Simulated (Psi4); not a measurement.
# Single-point calculation of InH3Cl (charge −1)

- system: InH3Cl, charge −1
- method: MP2/def2-SVP, RHF, core potentials def2, ddCOSMO solvent tetrahydrofuran (Psi4 1.11)

The geometry comes from this level: GFN2-xTB (4 decimals).

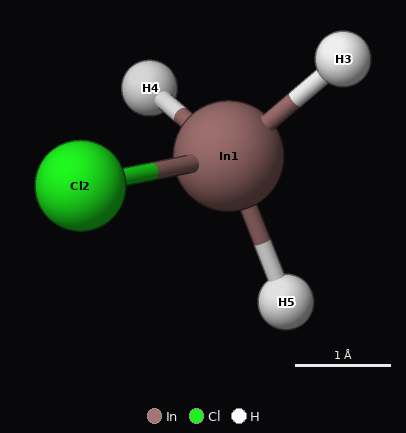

*The input geometry (ball-and-stick view, seen at a tilt; atoms are numbered from 1 in the order of the input). Sticks mark near contacts.*

Input (calc.py)
```python
import psi4
from rdkit import Chem

psi4.set_memory('1600 MB')
psi4.set_num_threads(1)
psi4.core.set_output_file('psi4.out', False)

rd = Chem.SDMolSupplier('clh3in.sdf', removeHs=False, sanitize=False)[0]
xyz = rd.GetConformer().GetPositions()
atoms = '\n'.join(f'{a.GetSymbol()} {x:.4f} {y:.4f} {z:.4f}' for a, (x, y, z) in zip(rd.GetAtoms(), xyz))
molecule = psi4.geometry('-1 1\n' + atoms + '\nsymmetry c1')

psi4.set_options({
    'basis': 'def2-SVP',
    'scf_type': 'df',
    'num_frozen_docc': 9,
    'mp2_type': 'df',
    'screening': 'density',
    'ints_tolerance': 1e-10,
    'ddx': True,
    'ddx_model': 'cosmo',
    'ddx_solvent': 'tetrahydrofuran',
    'ddx_radii_set': 'uff',
})

E, wfn = psi4.energy("mp2", return_wfn=True)
print(f'total energy {E:.8f} hartree = {E * 27.211386:.5f} eV')
```

File clh3in.sdf
```

     RDKit          3D

  5  4  0  0  0  0  0  0  0  0999 V2000
   -0.0022    0.0006   -0.1757 In  0  0  0  0  0  4  0  0  0  0  0  0
    0.0128   -0.0204    2.1636 Cl  0  0  0  0  0  0  0  0  0  0  0  0
    1.6208    0.0134   -0.6709 H   0  0  0  0  0  0  0  0  0  0  0  0
   -0.8181    1.4110   -0.6459 H   0  0  0  0  0  0  0  0  0  0  0  0
   -0.8134   -1.4046   -0.6711 H   0  0  0  0  0  0  0  0  0  0  0  0
  2  1  1  0
  3  1  1  0
  4  1  1  0
  5  1  1  0
M  CHG  1   1  -1
M  END
$$$$
```

Machine: 1 thread of AMD EPYC (Zen 5), 16 GiB of memory available, shared host.

Launched with:
```bash
python calc.py
```

The program's output
```
PCM or DDX continuum solvation does not make use of molecular symmetry: further calculations in C1 point group.

   => Loading Basis Set <=

    Name: DEF2-SVP
    Role: ORBITAL
    Keyword: BASIS

    !!!  WARNING: ECP capability is in beta. Please check occupations closely.  !!!

         ---------------------------------------------------------
                                   SCF
                              RHF Reference
                        1 Threads,   1525 MiB Core
         ---------------------------------------------------------

  ==> Geometry <==

    Molecular point group: c1
    Full point group: C1

    Geometry (in Angstrom), charge = -1, multiplicity = 1:

       Center              X                  Y                   Z               Mass
    ------------   -----------------  -----------------  -----------------  -----------------
         IN          -0.003403620792     0.004684256542    -0.525391754852   114.903878776000
         CL           0.011596379208    -0.016315743458     1.813908245148    34.968852682000
         H            1.619596379208     0.017484256542    -1.020591754852     1.007825032230
         H           -0.819303620792     1.415084256542    -0.995591754852     1.007825032230
         H           -0.814603620792    -1.400515743458    -1.020791754852     1.007825032230

  Running in c1 symmetry.

  Rotational constants: A =      2.11139  B =      0.10956  C =      0.10954 [cm^-1]
  Rotational constants: A =  63297.75285  B =   3284.39353  C =   3283.95203 [MHz]
  Nuclear repulsion =  109.246601846100219

  Charge       = -1
  Multiplicity = 1
  Electrons    = 42
  Nalpha       = 21
  Nbeta        = 21

  ==> Algorithm <==

  SCF Algorithm Type is DF.
  DIIS enabled.
  MOM disabled.
  Fractional occupation disabled.
  Guess Type is SAD.
  Energy threshold   = 1.00e-08
  Density threshold  = 1.00e-08
  Integral threshold = 1.00e-10

  ==> Primary Basis <==

  Basis Set: DEF2-SVP
    Blend: DEF2-SVP
    Number of shells: 27
    Number of basis functions: 59
    Number of Cartesian functions: 62
    Spherical Harmonics?: true
    Max angular momentum: 2

  Core potential: DEF2-SVP
    Number of shells: 4
    Number of ECP primitives: 18
    Number of ECP core electrons: 28
    Max angular momentum: 3

   => Loading Basis Set <=

    Name: (DEF2-SVP AUX)
    Role: JKFIT
    Keyword: DF_BASIS_SCF

  +----------------------------------------------------------------+
  |                                                                |
  |                        888      888 Y8b    d8Y                 |
  |                        888      888  Y8b  d8Y                  |
  |                        888      888   Y8888Y                   |
  |                    .d88888  .d88888    Y88Y                    |
  |                   d88  888 d88  888    d88b                    |
  |                   888  888 888  888   d8888b                   |
  |                   Y88b 888 Y88b 888  d8Y  Y8b                  |
  |                     Y88888   Y88888 d8Y    Y8b                 |
  |                                                                |
  |                              |
  |                         Version: 0.7.0                         |
  |                                                                |
  +----------------------------------------------------------------+
    enable_fmm              = True
    eta                     = 0.1
    fmm_local_lmax          = 6
    fmm_multipole_lmax      = 9
    incore                  = False
    jacobi_n_diis           = 20
    lmax                    = 9
    logfile                 =
    maxiter                 = 100
    n_lebedev               = 302
    n_proc                  = 1
    shift                   = -1.0
    solvent_kappa           = 0.0
    solvent_epsilon         = 7.4257
    solvent_epsilon_optical = 1.971
    tol                     = 1e-08

    DDX numerical integration setup:

    dft_block_scheme     = ATOMIC
    dft_nuclear_scheme   = BECKE
    dft_pruning_scheme   = ROBUST
    dft_radial_points    = 35
    dft_radial_scheme    = BECKE
    dft_spherical_points = 110

    Cavity sphere setup (in Angstrom):

    Charge       X            Y            Z          Radius
    ------   ----------   ----------   ----------   ----------
     21.00    -0.003404     0.004684    -0.525392     2.454650
     17.00     0.011596    -0.016316     1.813908     2.170850
      1.00     1.619596     0.017484    -1.020592     1.587300
      1.00    -0.819304     1.415084    -0.995592     1.587300
      1.00    -0.814604    -1.400516    -1.020792     1.587300

    Cavity sphere setup (in Bohr):

    Charge       X            Y            Z          Radius
    ------   ----------   ----------   ----------   ----------
     21.00    -0.006432     0.008852    -0.992847     4.638616
     17.00     0.021914    -0.030832     3.427790     4.102312
      1.00     3.060594     0.033040    -1.928639     2.999562
      1.00    -1.548259     2.674122    -1.881396     2.999562
      1.00    -1.539378    -2.646591    -1.929017     2.999562

  ==> Integral Setup <==

  DFHelper Memory: AOs need 0.012 GiB; user supplied 1.118 GiB.
  SCF_SUBTYPE=INCORE selected. In-core MEM_DF algorithm will be used.
  Using in-core AOs.

  ==> MemDFJK: Density-Fitted J/K Matrices <==

    J tasked:                   Yes
    K tasked:                   Yes
    wK tasked:                   No
    Memory [MiB]:              1144
    Algorithm:                 Core
    Schwarz Cutoff:           1E-10
    Mask sparsity (%):       1.3789
    Fitting Condition:        1E-10

   => Auxiliary Basis Set <=

  Basis Set: (DEF2-SVP AUX)
    Blend: DEF2-UNIVERSAL-JKFIT
    Number of shells: 102
    Number of basis functions: 400
    Number of Cartesian functions: 524
    Spherical Harmonics?: true
    Max angular momentum: 5

  Minimum eigenvalue in the overlap matrix is 2.3408981235E-02.
  Reciprocal condition number of the overlap matrix is 5.9366005832E-03.
    Using symmetric orthogonalization.

  ==> Pre-Iterations <==

  SCF Guess: Superposition of Atomic Densities via on-the-fly atomic UHF (no occupation information).

   -------------------------
    Irrep   Nso     Nmo
   -------------------------
     A         59      59
   -------------------------
    Total      59      59
   -------------------------

  ==> Iterations <==

                           Total Energy        Delta E     RMS |[F,P]|

   @DF-RHF iter SAD:  -648.95852183802776   -6.48959e+02   0.00000e+00
   @DF-RHF iter   1:  -650.40001488126677   -1.44149e+00   3.95358e-03 ADIIS/DIIS
   @DF-RHF iter   2:  -650.42804276588481   -2.80279e-02   1.20430e-03 ADIIS/DIIS
   @DF-RHF iter   3:  -650.42984902044554   -1.80625e-03   1.08316e-04 ADIIS/DIIS
   @DF-RHF iter   4:  -650.42990876029603   -5.97399e-05   2.85353e-05 DIIS
   @DF-RHF iter   5:  -650.42991420475471   -5.44446e-06   7.62426e-06 DIIS
   @DF-RHF iter   6:  -650.42991454119056   -3.36436e-07   2.19498e-06 DIIS
   @DF-RHF iter   7:  -650.42991456311438   -2.19238e-08   3.19562e-07 DIIS
   @DF-RHF iter   8:  -650.42991456363393   -5.19549e-10   7.13904e-08 DIIS
   @DF-RHF iter   9:  -650.42991456364439   -1.04592e-11   1.47667e-08 DIIS
   @DF-RHF iter  10:  -650.42991456363677    7.61702e-12   2.12163e-09 DIIS
  Energy and wave function converged.

  ==> Post-Iterations <==

    Orbital Energies [Eh]
    ---------------------

    Doubly Occupied:

       1A   -104.694876     2A    -10.458130     3A     -7.932645
       4A     -7.930886     5A     -7.930884     6A     -5.314630
       7A     -3.572964     8A     -3.569393     9A     -3.569373
      10A     -1.014046    11A     -0.962943    12A     -0.962912
      13A     -0.953290    14A     -0.953246    15A     -0.939157
      16A     -0.535411    17A     -0.404619    18A     -0.404485
      19A     -0.395715    20A     -0.342359    21A     -0.341672

    Virtual:

      22A      0.125816    23A      0.166744    24A      0.178548
      25A      0.261010    26A      0.296808    27A      0.356749
      28A      0.357332    29A      0.389301    30A      0.532633
      31A      0.532711    32A      0.619361    33A      0.623990
      34A      0.672899    35A      0.840549    36A      0.975890
      37A      1.038494    38A      1.039241    39A      1.137557
      40A      1.138010    41A      1.155287    42A      1.155549
      43A      1.217228    44A      1.280711    45A      1.281050
      46A      1.584380    47A      1.702783    48A      1.833208
      49A      1.834440    50A      1.899835    51A      2.007780
      52A      2.008938    53A      2.123885    54A      2.235080
      55A      2.235716    56A     16.875173    57A     16.877161
      58A     17.203325    59A     61.755076

    Final Occupation by Irrep:
              A
    DOCC [    21 ]
    NA   [    21 ]
    NB   [    21 ]

  @DF-RHF Final Energy:  -650.42991456363677

   => Energetics <=

    Nuclear Repulsion Energy =            109.2466018461002193
    One-Electron Energy =               -1199.2105072254053084
    Two-Electron Energy =                 439.6098292391668565
    DD Solvation Energy =                 -0.0758384234985772
    Total Energy =                       -650.4299145636367712

Computation Completed

Properties will be evaluated at   0.000000,   0.000000,   0.000000 [a0]

Properties computed using the SCF density matrix

 Multipole Moments:

 ------------------------------------------------------------------------------------
     Multipole            Electronic (a.u.)      Nuclear  (a.u.)        Total (a.u.)
 ------------------------------------------------------------------------------------

 L = 1.  Multiply by 2.5417464519 to convert [e a0] to [Debye]
 Dipole X            :         -0.2222015            0.2104239           -0.0117776
 Dipole Y            :          0.2870958           -0.2776867            0.0094090
 Dipole Z            :        -32.0779468           31.6835981           -0.3943487
 Magnitude           :                                                    0.3946368

 ------------------------------------------------------------------------------------

	total time  =          1 seconds =       0.02 minutes

  //>>>>>>>>>>>>>>>>>>>>>>>>>>>>>>>>>>>//
  //               DFMP2               //
  //<<<<<<<<<<<<<<<<<<<<<<<<<<<<<<<<<<<//

   => Loading Basis Set <=

    Name: (DEF2-SVP AUX)
    Role: RIFIT
    Keyword: DF_BASIS_MP2

	 --------------------------------------------------------
	                          DF-MP2
	      2nd-Order Density-Fitted Moller-Plesset Theory
	              RMP2 Wavefunction,   1 Threads

	 --------------------------------------------------------

   => Auxiliary Basis Set <=

  Basis Set: (DEF2-SVP AUX)
    Blend: DEF2-SVP-RI
    Number of shells: 68
    Number of basis functions: 218
    Number of Cartesian functions: 263
    Spherical Harmonics?: true
    Max angular momentum: 4

	 --------------------------------------------------------
	                 NBF =    59, NAUX =   218
	 --------------------------------------------------------
	   CLASS    FOCC     OCC    AOCC    AVIR     VIR    FVIR
	   PAIRS       9      21      12      38      38       0
	 --------------------------------------------------------

	-----------------------------------------------------------
	 ==================> DF-MP2 Energies <====================
	-----------------------------------------------------------
	 Reference Energy          =    -650.4299145636367712 [Eh]
	 Singles Energy            =      -0.0000000000000000 [Eh]
	 Same-Spin Energy          =      -0.0573355269036985 [Eh]
	 Opposite-Spin Energy      =      -0.1902460527801667 [Eh]
	 Correlation Energy        =      -0.2475815796838651 [Eh]
	 Total Energy              =    -650.6774961433205817 [Eh]
	-----------------------------------------------------------
	 ================> DF-SCS-MP2 Energies <==================
	-----------------------------------------------------------
	 SCS Same-Spin Scale       =       0.3333333333333333 [-]
	 SCS Opposite-Spin Scale   =       1.2000000000000000 [-]
	 SCS Same-Spin Energy      =      -0.0191118423012328 [Eh]
	 SCS Opposite-Spin Energy  =      -0.2282952633362000 [Eh]
	 SCS Correlation Energy    =      -0.2474071056374328 [Eh]
	 SCS Total Energy          =    -650.6773216692741926 [Eh]
	-----------------------------------------------------------

	total time  =          1 seconds =       0.02 minutes
```

Standard output
```
total energy -650.67749614 hartree = -17705.83651 eV
```

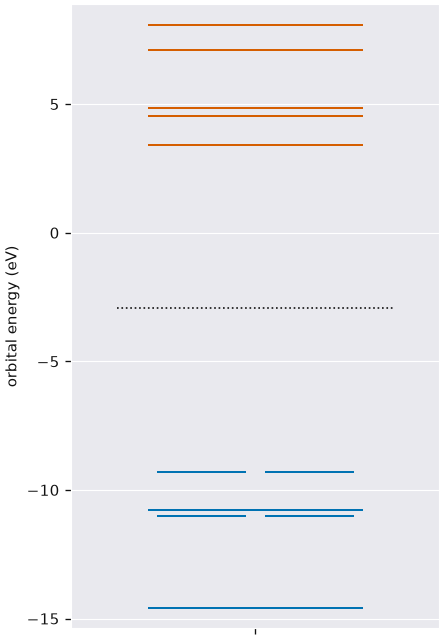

*Orbital energies near the frontier (SCF reference); the dotted line parts filled from empty levels, and levels within 0.02 eV of each other stand side by side.*

Highest filled −9.30 eV, lowest empty 3.42 eV, 12.72 eV apart.

Summary

```json
{"quantity": "outcome", "value": "converged"}
{"quantity": "total energy", "value": "−650.677496 hartree"}
{"quantity": "SCF energy", "value": "−650.429915 hartree"}
{"quantity": "MP2 energy", "value": "−650.677496 hartree"}
{"quantity": "correlation energy", "value": "−0.247582 hartree"}
{"quantity": "solvation energy", "value": "−0.075838 hartree"}
{"quantity": "basis functions", "value": "59"}
{"quantity": "HOMO of the SCF reference", "value": "−9.30 eV"}
{"quantity": "LUMO of the SCF reference", "value": "3.42 eV"}
{"quantity": "wall time", "value": "2.6 s"}
{"quantity": "peak memory", "value": "0.25 GiB"}
```

Remarks

Settings noted for this run: screening set to density; ints_tolerance set to 1e-10.
